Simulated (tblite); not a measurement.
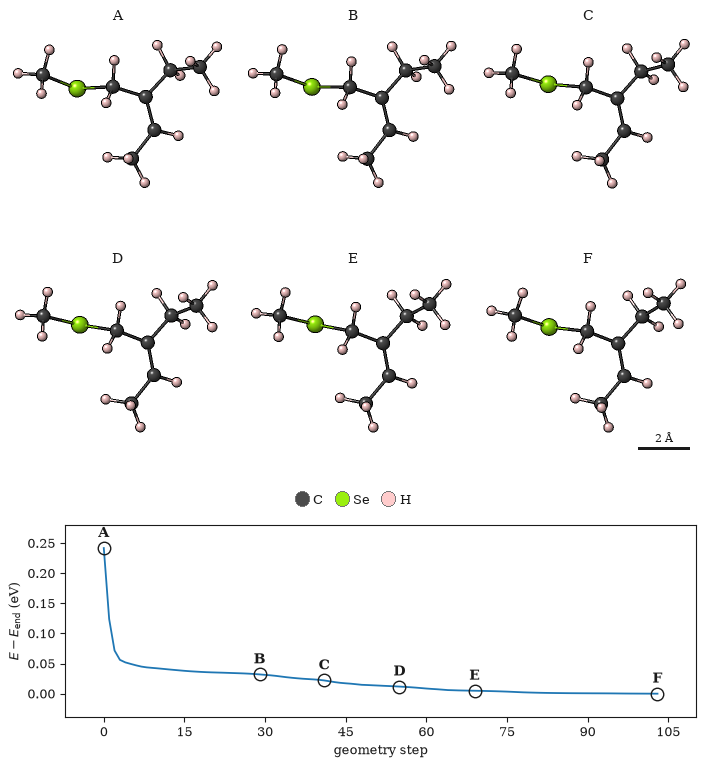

Frames of a relaxation of C7H14Se, marked on the history of the run. Style: ball-and-stick. Shown face on.

All numbers below come from GFN2-xTB geometry optimisation, gas phase in tblite. 

Describe the path.

Answer. Over 103 geometry steps the energy falls by 0.242 eV. The atom that moves furthest after the best rigid fit is an H atom (0.68 Å). Largest moves by element: H 0.68 Å, C 0.37 Å, Se 0.21 Å. Among the contacts that change: C–C 1.372 → 1.331 Å, C–Se 1.956 → 1.996 Å, C–H 1.116 → 1.091 Å, C–C 1.498 → 1.489 Å. Bond angles that change, for instance: Se–C–H 110.3° → 105.7°, C–C–C 118.1° → 122.1°, C–C–C 119.6° → 115.8°. Groups turn about C–C by about 25°. Cost: 1.3 s on 1 thread of Arm Neoverse N1, on a shared host. From step 0 to 29: an H atom moves most (0.11 Å), energy −0.210 eV. From step 29 to 41: an H atom moves most (0.17 Å), energy −0.010 eV. From step 41 to 55: H atoms move most (0.19 Å), energy −0.010 eV. From step 55 to 69: an H atom moves most (0.18 Å), energy −0.007 eV. From step 69 to 103: Se and H atoms move most (0.11 Å), energy −0.005 eV.

```
step  E − E(0), eV
   0        0.0000
   1       -0.1179
   2       -0.1701
   3       -0.1856
   4       -0.1898
   5       -0.1924
   6       -0.1947
   7       -0.1968
   8       -0.1981
   9       -0.1990
  10       -0.1997
  15       -0.2038
  20       -0.2064
  25       -0.2078
  30       -0.2105
  34       -0.2145
  39       -0.2181
  44       -0.2238
  49       -0.2274
  54       -0.2295
  59       -0.2325
  64       -0.2358
  69       -0.2369
  74       -0.2380
  79       -0.2398
  83       -0.2406
  88       -0.2410
  93       -0.2413
  98       -0.2416
 103       -0.2418
```
